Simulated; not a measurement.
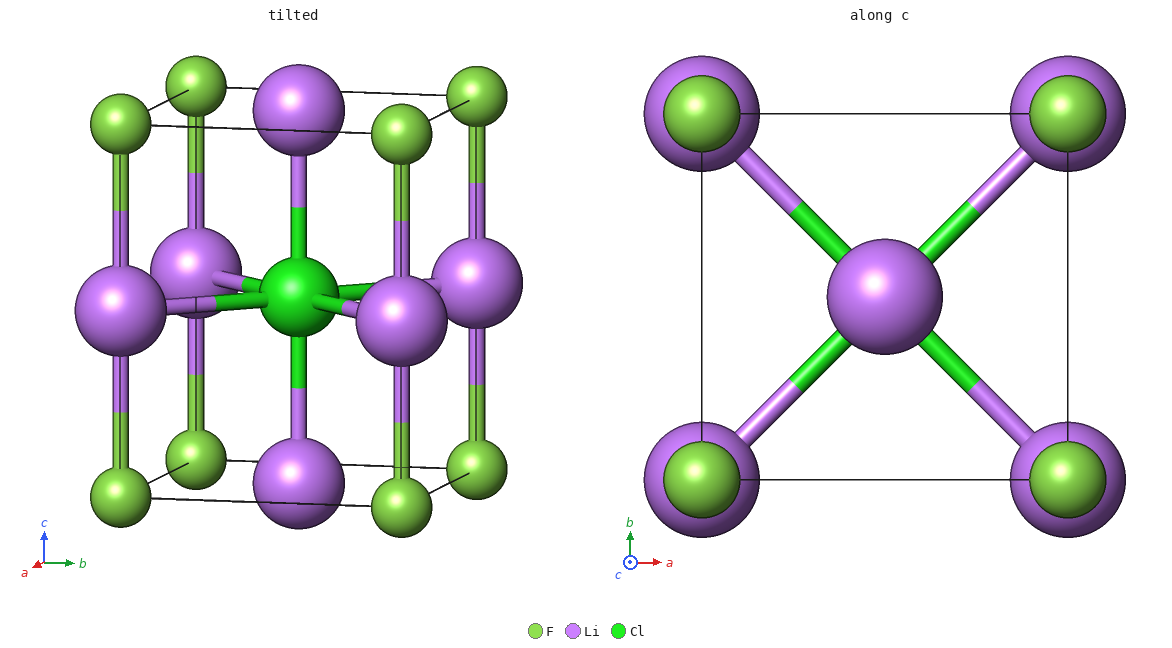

View slightly off an axis and along the c axis, drawn as a ball-and-stick model. The edges of the conventional unit cell are marked.

Li₂ClF, space group P4/mmm (No. 123), a = 3.479 Å, b = 3.479 Å, c = 4.502 Å, α = 90.00°, β = 90.00°, γ = 90.00°. It derives from a structure type filled with these elements by a generator (whether the compound takes this form wasn't checked). The cell was then strained or its atoms displaced on purpose. It was run through an electronic-structure code as a DFT input.

This one geometry was computed with an electronic-structure code (DFT, plane waves, PAW) at three levels of theory: PBE, r2SCAN and HSE06. It was relaxed with r2SCAN and then strained.

> How does the band gap change with the level of theory?

PBE: a gap of 6.58 eV, direct; r2SCAN: a gap of 7.34 eV, indirect; HSE06: a gap of 8.20 eV, direct.

> Collect the results in a table.

| level | cutoff (eV) | k-mesh of the run's cell | gap (eV) | pressure (GPa) |
| --- | --- | --- | --- | --- |
| PBE | 420 | 8×8×6 | 6.58 | -0.6 |
| r2SCAN | 500 | 8×8×6 | 7.34 | -1.9 |
| HSE06 | 420 | 6×6×4 | 8.20 | -1.5 |

Gaps are taken on the k-mesh, the band path or extra points of each run.

Wall-clock times with 4 atoms in the input: PBE single point, 0.87 s; r2SCAN single point, 2 s; HSE06 single point, 20 s. They ran on 4 threads of Intel Xeon Platinum 8488C (Sapphire Rapids). Each time covers all that its run computed. The hosts were shared, so the times are rough. The program was a development build.
